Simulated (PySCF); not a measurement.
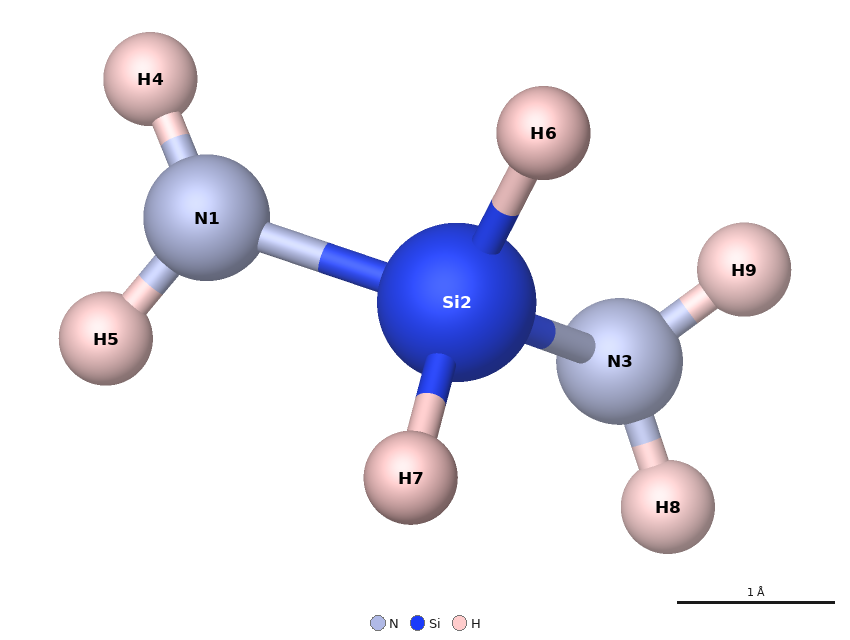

Geometry: a frame of a GFN2-xTB molecular-dynamics simulation, not a minimum.

Q: How are the neighbours of atom 3 arranged?

A: N3 has 3 neighbours (Si2 at 1.74, H8 at 0.98, H9 at 0.99 Å); the arrangement is trigonal pyramidal.

Q: Describe the coordination of atom 2.

A: Si2 has 4 neighbours (N1 at 1.73, N3 at 1.74, H6 at 1.45, H7 at 1.44 Å); the arrangement is tetrahedral.

Q: What is the geometry at N1?

A: N1 has 3 neighbours (Si2 at 1.73, H4 at 0.99, H5 at 1.01 Å); the arrangement is trigonal planar.

Cost: the PBE0/pcSseg-1 NMR shielding run behind this (9 atoms in its input) needed 8.8 s on one thread (processor not recorded).
